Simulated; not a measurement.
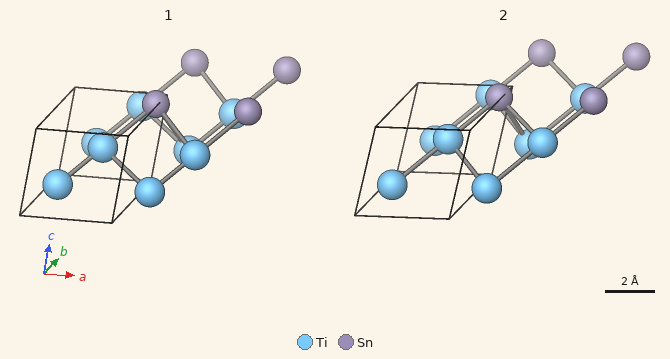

Two geometries of crystalline Ti₂Sn (a generated structure, set up in R3m) (coarse preliminary run), drawn at one scale. One is the start of a relaxation, the other its converged end. The picture is a ball-and-stick view of the cell of the calculation, repeated 2 × 2 × 1 with one cell outlined, seen from a free direction.

Level of theory: DFT PBE, scalar-relativistic, plane waves, PAW. Set-up: plane-wave cutoff 420 eV; k-point mesh 6 × 6 × 6; occupations gaussian; smearing width 0.1 eV; no spin polarisation; cell and atoms relaxed; force threshold 0.04 eV/Å; at most 70 steps.

Question: Which one is relaxed?

Answer: Structure 2 is the relaxed one. The largest move relative to the cell is that of a Ti atom, 0.23 Å along [1 1 1]. By element the largest moves are Ti 0.23 Å, Sn 0.07 Å. The volume changes by +1.7 %, with a = b = c 3.947 → 4.022 Å (+1.9 %), α 79.7° → 75.6°, β 79.7° → 75.6°, γ 79.7° → 75.6°. Near-neighbour distances that change, for instance: Ti–Ti 2.441 → 3.012 Å, Sn–Ti 2.860 → 2.756 Å, Sn–Ti 2.662 → 2.756 Å, Sn–Ti 2.928 → 2.848 Å. The space group (tolerance 0.01 Å) goes from R3m (No. 160) to R-3m (No. 166). Over 5 accepted moves (6 points after the start) the energy falls by 0.548 eV per cell of the calculation. The largest force component goes from 2.4 to 0.007 eV/Å. Pressure: 2.07 GPa at the start and 0.07 GPa at the end. At 1 point the geometry stayed and the basis and grid were re-selected for the new cell (energy shift of 0.4 meV per cell of the calculation at most each time).

Run time: the PBE cell relaxation behind this (3 atoms in its input) took 66 s on one thread of Intel Xeon at 2.5 GHz (Skylake/Cascade Lake), with a peak memory of 0.41 GiB. The command was `dft run input.yaml --threads 1 --pin off --max-ram 2560MiB --backend cpu --events-out ev --progress --plain --runs-dir out`. The host was shared, and the program was a development build.
